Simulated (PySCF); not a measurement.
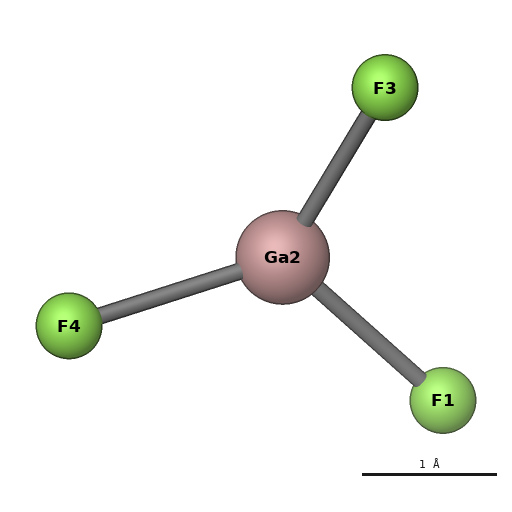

Orthographic view with a scale bar. Geometry: a frame of a GFN2-xTB molecular-dynamics simulation, not a minimum.

Write Cartesian coordinates in Å in the frame of the picture: x to the right, y up, z towards the viewer, origin at the mean of the atomic positions.

```xyz
4
GaF3
F    1.11  -0.99  -0.77
Ga  -0.09   0.08  -0.13
F    0.68   1.35   0.59
F   -1.69  -0.44   0.31
```

The PBE0/pcSseg-1 NMR shielding run behind this (4 atoms in its input) took 10 s (wall time) on one thread (processor not recorded).
